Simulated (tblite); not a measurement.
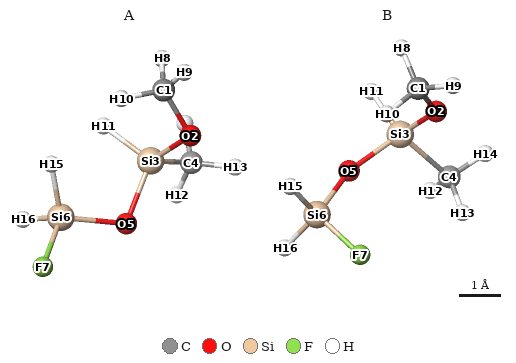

Two geometries of C₂H₉FO₂Si₂, drawn at one scale. One is the start of a relaxation, the other its converged end. The picture is a ball-and-stick view, seen from a free direction.

These are results of GFN2-xTB geometry optimisation, gas phase in tblite, not measurements. 

Which one is relaxed?

Structure B is the relaxed one. The energy falls by 1.580 eV in 144 geometry steps. O5 moves most after the best rigid fit: 1.60 Å. By element the largest moves are O 1.60 Å, F 1.54 Å, H 1.41 Å, Si 0.84 Å, C 0.36 Å. Some distances before and after: Si3–Si6 2.768 → 3.179 Å, O2–Si3 1.750 → 1.619 Å, O5–Si6 1.699 → 1.601 Å, Si6–F7 1.693 → 1.606 Å. Bond angles that change, for instance: Si3–O5–Si6 108.8° → 158.3°, C1–O2–Si3 105.8° → 128.4°, H15–Si6–H16 105.9° → 119.0°. Groups turn about Si3–O5 by about 145°, O5–Si6 by about 135°, O2–Si3 by about 70°.

Run time: the GFN2-xTB geometry optimisation behind this (16 atoms in its input) took 1.8 s of wall time on one thread of Arm Neoverse N1, with a peak memory of 0.18 GiB. The host was shared with other jobs, which can slow a run.
